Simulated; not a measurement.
## Quasiparticle gap of PtSSe/PtSSe (1T bilayer)

How far does one-shot GW move the PBEsol gap of PtSSe/PtSSe (1T bilayer)?

Calculated with an electronic-structure code; PBEsol, then G0W0 on it, plane waves, PAW.

### Step 1. The structure

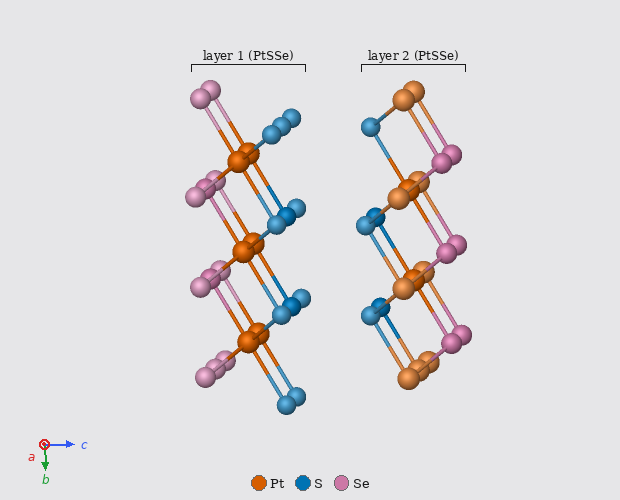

The starting structure, seen from the side, with the c axis across the page (platinum orange, sulfur blue, selenium pink). 1×2×1 cells are drawn. Some periodic images of atoms are drawn too.

The cell holds 6 atoms: 2 Pt, 2 S and 2 Se. Its edges and angles: a = 3.660 Å, b = 3.660 Å, c = 43.400 Å, α = 90.0°, β = 90.0°, γ = 120.0°. Regions: layer 1 (PtSSe), 3 atoms (1 Pt, 1 S and 1 Se); layer 2 (PtSSe), 3 atoms (1 Pt, 1 S and 1 Se). Vacuum lies along c.

The start is a generated structure, not a measured one. At the settings of the band run the largest force is still 0.08 eV/Å. Spin-orbit coupling is left out unless a step names it. The Coulomb interaction is cut off across the vacuum.

### Step 2. Relaxation

Gaps follow bond lengths, so the structure is brought to rest first.

This step: DFT, PBEsol-D3(BJ), plane waves, PAW; PAW set soft_1.

Contents of input.yaml:

```yaml
crystal:
  lattice:
    - [3.66, 0.0, 0.0]
    - [-1.83, 3.1696529779, 0.0]
    - [0.0, 0.0, 43.4]
  atoms:
    - { symbol: Pt, position: [0.0, 0.0, 0.4359447004] }
    - { symbol: S, position: [0.3333333333, 0.6666666667, 0.465437788] }
    - { symbol: Se, position: [0.6666666667, 0.3333333333, 0.4064516129] }
    - { symbol: Pt, position: [0.6666666667, 0.3333333333, 0.5640552996] }
    - { symbol: S, position: [0.3333333333, 0.6666666667, 0.534562212] }
    - { symbol: Se, position: [0.0, 0.0, 0.5935483871] }
  periodic: [true, true, false]
kpoints:
  mp_grid: { grid: [6, 6, 1] }
hamiltonian:
  xc: pbesol
  dispersion: d3bj
  pseudopotentials: { kind: paw, paw: { folder: soft_1 }, xc_functional: pbe }
scf:
  occupations: { method: fermi_dirac, width: 0.02 }
relax:
  f_tol: 0.01
  max_steps: 100
  cell: {}
output:
  write_density: true
  write_potential: true
  elf: true
  volumetric_format: npy
```

The run is started by

```
$ dft run input.yaml --threads 8 --pin off --max-ram 17510MiB --backend cpu --events-out ev --progress --plain --runs-dir out
```

Numbers of over 12 decimals in the logs are rounded to 6 here.

Log:

```text
Engine: dft, aarch64-unknown-linux-gnu
Pseudopotentials: kind: paw
Pseudopotential: Pt, paw, valence charge 18, recommended cutoff 420 eV (normal), soft_1/Pt.paw
Pseudopotential: S, paw, valence charge 6, recommended cutoff 420 eV (normal), soft_1/S.paw
Pseudopotential: Se, paw, valence charge 16, recommended cutoff 420 eV (normal), soft_1/Se.paw
Functional definition: PBEsol
  exchange = pbesol_x
  correlation = pbesol_c
Crystal: 6 atoms, lattice volume = 503.480 Å³
Basis set: ecut = 420 eV, 9769 PW (Γ), exchange–correlation on 50×50×600 points (8 copies of the dense FFT grid, shifted against one another)
Bands: 48, of which v1, the nominal top of the filled ones, is band 40 counted from 1 (39 counted from 0)
Symmetry: 12 space group operations
Space group: P-3m1 (ITA 164), of the structure as read, at distance tolerance 8.0e-5 Å
k-points: 7 of 36
Non-local potential: Pt, projectors of the file, l = 0: 3, l = 1: 2, l = 2: 2, l = 3: 1
Non-local potential: S, projectors of the file, l = 0: 2, l = 1: 2, l = 2: 1
Non-local potential: Se, projectors of the file, l = 0: 2, l = 1: 2, l = 2: 3, l = 3: 1
PAW form: soft (Blöchl's): semilocal exchange-correlation on the pseudo side does not see the compensation charge
PAW frozen core: Pt, regenerated for the run's functional, and the local potential with it (the file was generated under x = pbe(κ = 0.804, μ = 0.219515), c = pbe(β = 0.066725))
PAW frozen core: S, regenerated for the run's functional, and the local potential with it (the file was generated under x = pbe(κ = 0.804, μ = 0.219515), c = pbe(β = 0.066725))
PAW frozen core: Se, regenerated for the run's functional, and the local potential with it (the file was generated under x = pbe(κ = 0.804, μ = 0.219515), c = pbe(β = 0.066725))
PAW one-centre angular grid: Pt, 590 points (default); XC on 64 Gauss nodes
PAW one-centre angular grid: S, 110 points (default); XC on 64 Gauss nodes
PAW one-centre angular grid: Se, 590 points (default); XC on 64 Gauss nodes
Initial density: superposition of atomic densities (neutral atoms: chi_scale 0, normalization atom)
Initial wavefunctions: pseudopotential atomic-orbital guess
Functional: x = pbesol(κ = 0.804, μ = 0.123457), c = pbesol(β = 0.046)
SCF iter   1: F=—  HF=-37394.782541 eV  |F-HF|=—  |Δ(HF+E_count)|=         —  Δρ=4.35e-2  dr2=1.16e1  ethr=3.10e-3  ⟨swp⟩=17.3  Hψ=2269  notcnv=0
preconditioner: auto → Resta (q_TF=auto, 2.008 Å⁻¹)  ε∞=2.5  [insulator: Δε(μ)=1.376 eV  Ē_g=8.938 eV  σ=0.020 eV  W_gap=1.00  n_scr=56 (ndim 8)  ℏωp=11.0 eV  f_vac=0.727  D(μ)=0.00/eV (n_scr^D=0)  ε∞_Penn≈2.5  vacuum switching on, ρ_ref=5.8e-3 e/Å³]
SCF iter   2: F=—  HF=-37393.914164 eV  |F-HF|=—  |Δ(HF+E_count)|=   8.68e-1  Δρ=2.64e-2  dr2=8.51e0  ethr=3.10e-3  ⟨swp⟩=4.4  Hψ=943  notcnv=0  defer=28
SCF iter   3: F=—  HF=-37392.707260 eV  |F-HF|=—  |Δ(HF+E_count)|=    1.21e0  Δρ=1.04e-2  dr2=9.86e-1  ethr=3.10e-3  ⟨swp⟩=4.0  Hψ=696  notcnv=0  defer=18
SCF iter   4: F=—  HF=-37392.631887 eV  |F-HF|=—  |Δ(HF+E_count)|=   7.54e-2  Δρ=7.23e-3  dr2=2.30e-1  ethr=1.23e-3  ⟨swp⟩=3.4  Hψ=571  notcnv=0  defer=22
SCF iter   5: F=—  HF=-37392.614336 eV  |F-HF|=—  |Δ(HF+E_count)|=   1.76e-2  Δρ=3.17e-3  dr2=1.05e-1  ethr=2.87e-4  ⟨swp⟩=2.4  Hψ=481  notcnv=0  defer=22
SCF iter   6: F=—  HF=-37392.604247 eV  |F-HF|=—  |Δ(HF+E_count)|=   1.01e-2  Δρ=6.29e-4  dr2=5.04e-3  ethr=1.31e-4  ⟨swp⟩=3.0  Hψ=463  notcnv=0  defer=22
SCF iter   7: F=—  HF=-37392.604931 eV  |F-HF|=—  |Δ(HF+E_count)|=   6.85e-4  Δρ=1.85e-4  dr2=3.19e-4  ethr=6.30e-6  ⟨swp⟩=3.0  Hψ=619  notcnv=0  defer=22
SCF iter   8: F=—  HF=-37392.604937 eV  |F-HF|=—  |Δ(HF+E_count)|=   5.76e-6  Δρ=8.07e-5  dr2=4.76e-5  ethr=3.99e-7  ⟨swp⟩=3.3  Hψ=694  notcnv=0  defer=22
SCF iter   9: F=—  HF=-37392.604874 eV  |F-HF|=—  |Δ(HF+E_count)|=   6.31e-5  Δρ=5.00e-5  dr2=1.84e-5  ethr=5.95e-8  ⟨swp⟩=3.0  Hψ=671  notcnv=0  defer=22
SCF iter  10: F=—  HF=-37392.604869 eV  |F-HF|=—  |Δ(HF+E_count)|=   4.71e-6  Δρ=1.34e-5  dr2=2.61e-6  ethr=2.30e-8  ⟨swp⟩=3.1  Hψ=629  notcnv=0  defer=22
SCF iter  11: F=-37392.604869 eV  HF=-37392.604869 eV  |F-HF|=6.34e-8  |Δ(HF+E_count)|=   2.54e-7  Δρ=2.23e-6  dr2=9.25e-8  ethr=1.25e-10  ⟨swp⟩=14.0  Hψ=3560  notcnv=0
SCF 1 converged in 11 iterations: F = -37392.604869 eV  dr2 = 9.25e-8
  greatest PAW one-centre occupation: 1.000 electrons in one spin orbital (limit 2), on the Pt atom at site 3 (counted from 0), in its partial waves of l = 0
relax step   1: F+E_penalty+E_count = -37392.60486879 eV  Δ(F+E_penalty+E_count) = +0.000e0 eV  max|allowed force component| = 1.268e0 eV/Å  Δτ_max = 0.0000 Å  P = -6.445 N/m  Ω = 503.480 Å³  fix = [c, alpha, beta]  reactions: c +0.000 N/m  (11 SCF iters, dr2 threshold 1.00e-7 eV, accepted)
[...]
relax step   2: F+E_penalty+E_count = -37392.79980084 eV  Δ(F+E_penalty+E_count) = -1.949e-1 eV  max|allowed force component| = 3.890e-1 eV/Å  Δτ_max = 0.1945 Å  P = +1.008 N/m  Ω = 488.242 Å³  energy of the carried Pulay correction = +9.268e-4 eV  fix = [c, alpha, beta]  reactions: c +0.000 N/m  (8 SCF iters, dr2 threshold 6.00e-7 eV, accepted)
[...]
relax step   3: F+E_penalty+E_count = -37392.81916240 eV  Δ(F+E_penalty+E_count) = -1.936e-2 eV  max|allowed force component| = 2.940e-2 eV/Å  Δτ_max = 0.0446 Å  P = -0.313 N/m  Ω = 486.109 Å³  energy of the carried Pulay correction = +1.059e-3 eV  fix = [c, alpha, beta]  reactions: c +0.000 N/m  (7 SCF iters, dr2 threshold 6.00e-7 eV, accepted)
[...]
relax step   4: F+E_penalty+E_count = -37392.81998104 eV  Δ(F+E_penalty+E_count) = -8.186e-4 eV  max|allowed force component| = 1.245e-2 eV/Å  Δτ_max = 0.0061 Å  P = -0.027 N/m  Ω = 484.190 Å³  energy of the carried Pulay correction = +1.178e-3 eV  fix = [c, alpha, beta]  reactions: c +0.000 N/m  (7 SCF iters, dr2 threshold 7.48e-8 eV, accepted)
[...]
relax step   5: F+E_penalty+E_count = -37392.82003795 eV  Δ(F+E_penalty+E_count) = -5.691e-5 eV  max|allowed force component| = 8.392e-3 eV/Å  Δτ_max = 0.0135 Å  P = -0.049 N/m  Ω = 483.907 Å³  energy of the carried Pulay correction = +1.196e-3 eV  fix = [c, alpha, beta]  reactions: c +0.000 N/m  (9 SCF iters, dr2 threshold 9.69e-9 eV, accepted)
[...]
relax step   6: F+E_penalty+E_count = -37392.81879343 eV  Δ(F+E_penalty+E_count) = +1.245e-3 eV  max|allowed force component| = 8.146e-3 eV/Å  Δτ_max = 0.0000 Å  P = -0.046 N/m  Ω = 483.907 Å³  fix = [c, alpha, beta]  reactions: c +0.000 N/m  stress off target by 4.61e-2 N/m on what of the cell is left free  SCF on the basis re-selected at this cell (its energy is not comparable with the rows above)  (8 SCF iters)
basis re-selected at this cell: Δ(F+E_penalty+E_count) = +1.245e-3 eV, ΔP = +0.002 N/m vs the last step (what re-selecting the basis moved, of the pressure what is left beyond the Pulay correction that the steps carried, after the strain that the cell walked since its last selection, with what the two solves' SCF thresholds leave and, on support functions, any second-order correction that the steps lacked; it is no measure of the basis error at this ecutwfc). The dense FFT grid was sized anew with the basis: this SCF ran on 24×24×300 points, the steps before it on 25×25×300, so part of this shift can come from that change (see relax.cell in the input reference). [rest of the remark cut]
WARN: The output density's exchange-correlation potential varies sharply where the density is thin. Do not read a vacuum level from v_tot or v_xc, or from such a field of the output density. On a cell that repeats whose density bears no net charge and no dipole along the vacuum's axis use v_es (v_loc + v_h of the components); under efield.dipole_correction with no amplitude use v_es + v_field, which holds any externa [...]
SCF converged after 8 iterations
Free energy (F): -37392.818793 eV
Harris-Foulkes:  -37392.818793 eV  (|F-HF|=4.37e-11)
Internal energy: -37392.818793 eV  (E = F + TS)
E sigma→0 (E₀):  -37392.818793 eV
Fermi energy:    -4.567412 eV
--- Per-component energies (eV) ---
  E_band       = -2642.591250
  E_kinetic    = 1625.230449
  E_local      = -375818.712972  (includes V_loc(G=0)·N_el)
  E_nonlocal   = -222.200732
  E_hartree    = 186849.704191
  E_xc         = -806.954018
  E_vxc        = -887.296368  (∫ρ·V_xc dr)
  E_paw        = -24049.084377  (= ΣΔE_a)
  E_vpaw       = -1039.021025  (= ΣTr[D̂ρ^β])
  E_aug_tail   = 0.001482  (compensation charges beyond the density's cutoff)
  E_ewald      = 175028.142279
  E_disp       = -1.659959  (pairwise vdW)
  E_core_change = 2.714865  (= ΣΔE_core)
  E_smearing   = -0.000000  (= −TS)
  E_closure    = 0.000000  (closes the sum)
  Σ components = -37392.818793   (vs F -37392.818793, Δ=0.00e0)
--- Forces (eV/Å), atoms counted from 1 ---
  atom   1  Pt     0.00000000     0.00000000    -0.00012692
  atom   2  S     -0.00000000     0.00000000    -0.00296099
  atom   3  Se     0.00000000    -0.00000000     0.00814631
  atom   4  Pt     0.00000000    -0.00000000     0.00012692
  atom   5  S      0.00000000    -0.00000000     0.00296099
  atom   6  Se    -0.00000000     0.00000000    -0.00814631
  max |Σ_I F_I| component: 4.63e-18 eV/Å
--- 2D stress c σ (N/m, compression-positive) ---
       -0.046144      -0.000000      -0.000000
       -0.000000      -0.046144      -0.000000
        0.000000       0.000000       0.000000
  P = ½ c Tr σ = -0.0461 N/m
--- Band table (eV; the first three rows and the last of 7) ---
  k-point 0: bands = [... 36 lower, -5.8008, -5.7193, -5.7193, -5.5889, -2.4890, -2.4890, -2.3725, -2.3725, ... 4 higher]
  k-point 1: bands = [... 36 lower, -5.9250, -5.8029, -5.7279, -5.0745, -3.8902, -3.6824, -2.8565, -2.7404, ... 4 higher]
  k-point 2: bands = [... 36 lower, -6.5453, -6.4864, -6.4387, -5.8943, -3.8209, -3.4044, -2.9204, -2.7881, ... 4 higher]
  k-point 6: bands = [... 36 lower, -6.6778, -6.6778, -6.6502, -6.1308, -4.0823, -3.7738, -3.4372, -3.4372, ... 4 higher]
  ° read free of the cell's end (the report's vacuum.weakly_bound_levels)
--- Relaxed structure (5 steps of the walk, 5 accepted, 1 SCFs on fresh bases) ---
  F+E_penalty+E_count = -37392.81879343 eV   max|allowed force component| = 8.146e-3 eV/Å   (the final SCF, on the basis selected at the relaxed cell)
  cell:  # Å, volume = 483.9068 Å³
    - [3.588151, 0.0, 0.0]
    - [-1.794075, 3.107430, 0.0]
    - [0.0, 0.0, 43.4]
  atoms:
    - { symbol: Pt, position: [0, 0, 0.434245] }
    - { symbol: S, position: [0.333333, 0.666667, 0.461858] }
    - { symbol: Se, position: [0.666667, 0.333333, 0.403364] }
    - { symbol: Pt, position: [0.666667, 0.333333, 0.565755] }
    - { symbol: S, position: [0.333333, 0.666667, 0.538142] }
    - { symbol: Se, position: [0, 0, 0.596636] }
```

Run time: 12 s. Hardware: 8 threads of Arm Neoverse V1, shared host; peak memory 1.2 GiB.

Step by step:

| step | energy less that of the first step (eV) | largest force component (eV/Å) | volume (Å³) |
| --- | --- | --- | --- |
| 1 | 0.0000 | 1.2676 | 503.48 |
| 2 | -0.1949 | 0.3890 | 488.24 |
| 3 | -0.2143 | 0.0294 | 486.11 |
| 4 | -0.2151 | 0.0124 | 484.19 |
| 5 | -0.2152 | 0.0084 | 483.91 |
| 6* | -0.2139 | 0.0081 | 483.91 |

Relaxation steps marked * repeat the geometry before them on a plane-wave basis chosen anew for their cell, so energy and pressure can jump there.

Forces are held to the 12 operations that the run works with; a distortion that breaks them can't arise in this run.

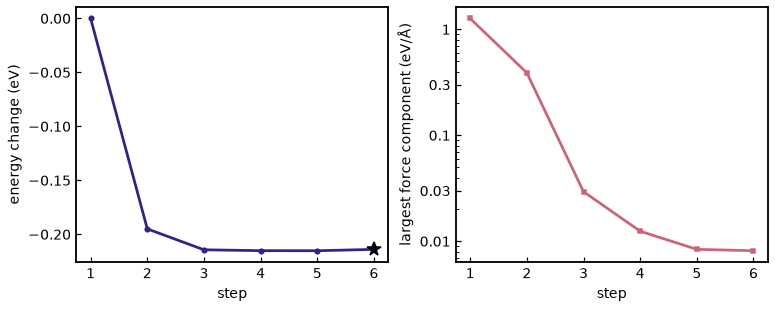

Energy and largest force along the relaxation. Stars mark steps on a basis chosen anew.

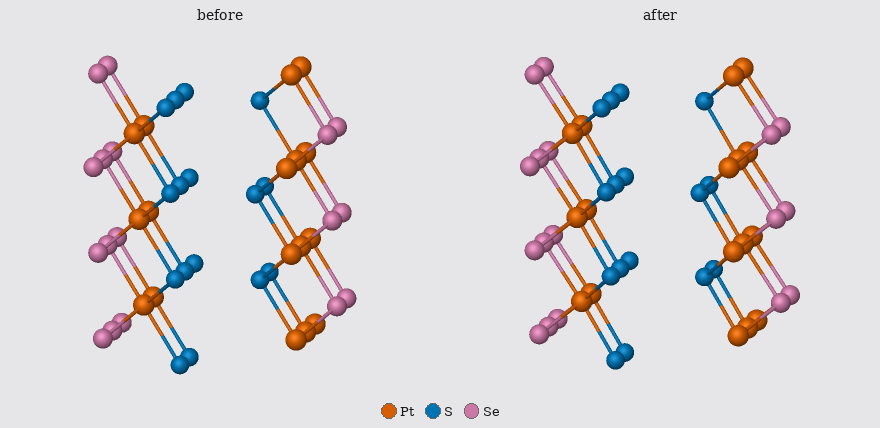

Before and after, at one scale.

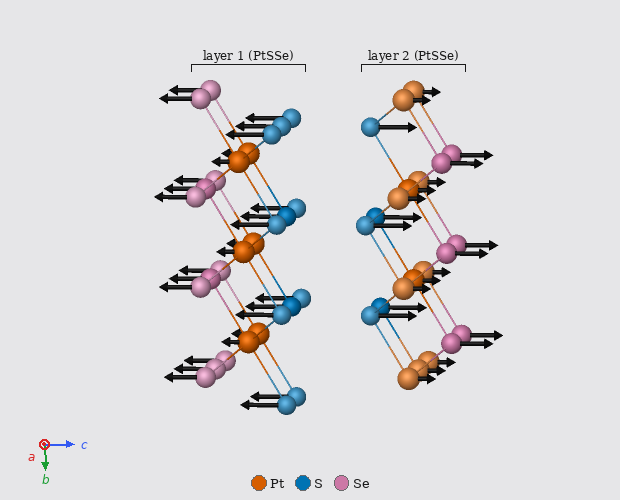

Displacements in the relaxation, exaggerated, measured against the changing cell; the longest in the cell stands for 0.16 Å. 1×2×1 cells are drawn. Some periodic images of atoms are drawn too.

```
cell as run  before  after  change
      a (Å)   3.660  3.588  -2.0 %
      b (Å)   3.660  3.588  -2.0 %
```

The atoms that moved most (Å, along periodic axes as changes of fractional coordinates times the final cell, across vacuum about the mean position):

| atom | dx | dy | dz | length |
| --- | --- | --- | --- | --- |
| S2 | 0.000 | 0.000 | -0.155 | 0.155 |
| S5 | 0.000 | 0.000 | 0.155 | 0.155 |
| Se6 | 0.000 | 0.000 | 0.134 | 0.134 |
| Se3 | 0.000 | 0.000 | -0.134 | 0.134 |
| Pt4 | 0.000 | 0.000 | 0.074 | 0.074 |
| Pt1 | 0.000 | 0.000 | -0.074 | 0.074 |

The relaxed structure:

```xyz
6
Lattice="3.5882 0.0000 0.0000 -1.7941 3.1074 0.0000 0.0000 0.0000 43.4000" Properties=species:S:1:pos:R:3
Pt    0.0000    0.0000   18.8462
S     0.0000    2.0716   20.0446
Se    1.7941    1.0358   17.5060
Pt    1.7941    1.0358   24.5538
S     0.0000    2.0716   23.3554
Se    0.0000    0.0000   25.8940
```

(Part 1 of 2 ends here.)

[Paths, hosts, dates, memory and timing lines, banners, echoed tables and standing remarks are left out of the program output.]

[Logs are printed without paths, hosts, clocks, repeated set-up lines and the standing remarks that a program may print on its own settings, such as how far it seeks lower states.]

[Runs of the session that timed out or met a known fault of the program may be left out.]

[Cells called generated may have been cut or substituted from an entry of the Crystallography Open Database or the Materials Project.]

[Hosts, paths, dates, database ids (printed as entryN), source tags and the programs' standing remarks are cut or masked in the printed files.]
